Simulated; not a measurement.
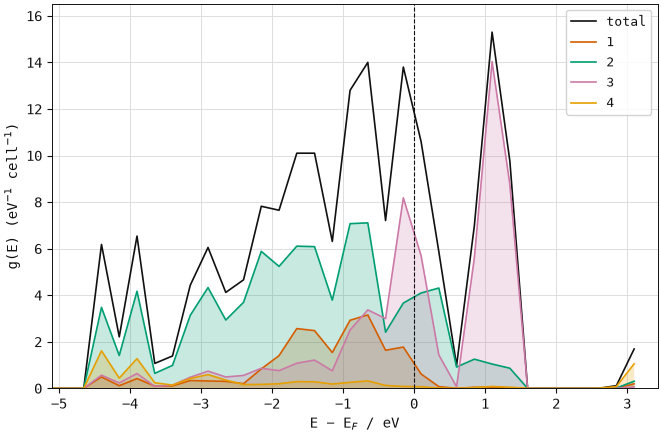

Density of states. Energies are counted from the Fermi level. The partial curves are projected on Löwdin-orthogonalised atomic shells.

Structure: SmBiIO₄ (defect cell), 7 atoms in the cell.

Method: DFT with r2SCAN, PAW plane waves, no spin polarisation, 5×5×2 k mesh, Fermi-Dirac smearing of 0.1 eV.

> Assign each number in the legend. The candidates: Bi, I, O, Sm.

1 is I; 2 is O; 3 is Sm; 4 is Bi.

> Metal or insulator, and how many states lie at the Fermi level?

It is a metal. The density of states at the Fermi level is about 12 per eV and cell (mean within 0.25 eV), or 1.7 per atom.

The open f shell carries no moment in this run, so this isn't likely the ground state. The atoms aren't at rest in this cell (largest force 3.3 eV/Å), so the relaxed material can differ. Spin-orbit coupling is left out, which matters for Bi and Sm.

The run behind this (7 atoms in its input) took 3.4 min of wall time on one thread (processor not recorded). The program was a development build.
